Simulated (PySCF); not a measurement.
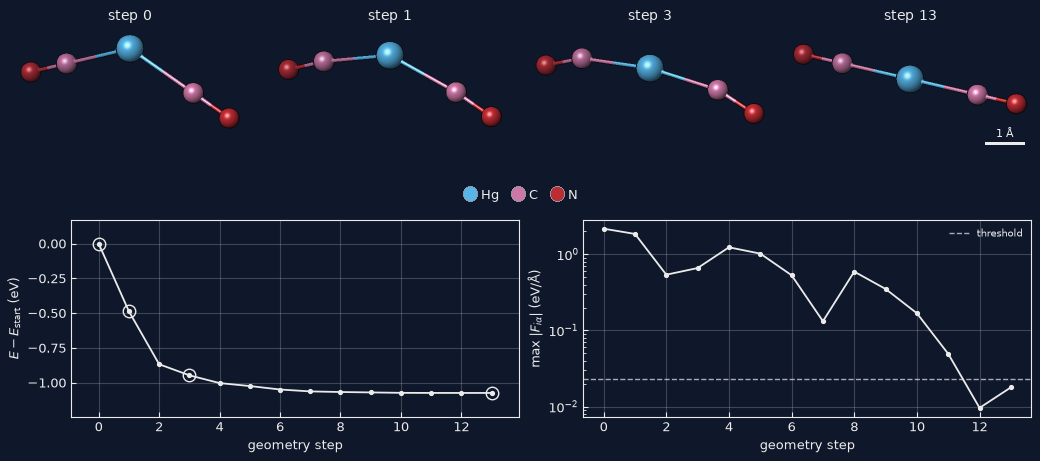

Frames of a relaxation of HgC2N2, marked on the history of the run. A ball-and-stick model, seen at a tilt.

Theory: RKS PBE0, Hg def2-SVP with ECP60, C def2-SVP, N def2-SVP; non-relativistic Hamiltonian with scalar-relativistic core potentials; density fitting in PySCF 2.14.0.

Input file:
```
mol = gto.M(atom='''
Hg     0.00000     0.00000    -0.22593
C      1.89030    -0.00000     0.62007
N      2.95830    -0.00000     1.09797
C     -1.89030     0.00000     0.62007
N     -2.95830     0.00000     1.09797''',
    basis={'Hg': 'def2-SVP', 'C': 'def2-SVP', 'N': 'def2-SVP'},
    ecp={'Hg': 'def2-SVP'},
    charge=0, spin=0)
mf = dft.RKS(mol, xc='PBE0')
mf.grids.atom_grid = (50, 194)  # f atoms: at least (60, 302), unpruned
mf = mf.density_fit()  # Hg def2-universal-JKFIT, C def2-universal-JKFIT, N def2-universal-JKFIT
mf.conv_tol = 1e-08; mf.max_cycle = 55
mf.kernel(dm0)
# quasi-Newton relaxation in Cartesian coordinates to a largest gradient under 0.00045 Eh/bohr, steps kept in the point group
```

Run as
```bash
OMP_NUM_THREADS=2 python run.py
```

### What happens along the run?

After 13 geometry steps the energy has fallen by 1.073 eV. Largest force component: 2.2 eV/Å at the start, 0.018 eV/Å at the end. The largest move after the best rigid fit is that of Hg1, 0.87 Å. Largest moves by element: Hg 0.87 Å, N 0.50 Å, C 0.13 Å. Near-neighbour distances that change, for instance: Hg1–C2 2.071 → 2.017 Å, C2–N3 1.170 → 1.160 Å. Bond angles that change, for instance: C2–Hg1–C4 131.8° → 180.0°. The run took 26 s on 2 threads of Arm Neoverse V1, with other jobs on the host, peak memory 0.58 GiB. From step 0 to 1: Hg1 moves most (0.19 Å), energy −0.486 eV. From step 1 to 3: Hg1 moves most (0.37 Å), energy −0.460 eV. From step 3 to 13: Hg and N atoms move most (0.31 Å), energy −0.127 eV.

| step | E − E(0), eV | largest force component, eV/Å |
| --- | --- | --- |
| 0 | 0.0000 | 2.1719 |
| 1 | -0.4865 | 1.8551 |
| 2 | -0.8668 | 0.5404 |
| 3 | -0.9465 | 0.6609 |
| 4 | -1.0024 | 1.2381 |
| 5 | -1.0237 | 1.0227 |
| 6 | -1.0486 | 0.5313 |
| 7 | -1.0622 | 0.1324 |
| 8 | -1.0666 | 0.5931 |
| 9 | -1.0695 | 0.3511 |
| 10 | -1.0726 | 0.1684 |
| 11 | -1.0732 | 0.0493 |
| 12 | -1.0733 | 0.0096 |
| 13 | -1.0733 | 0.0179 |
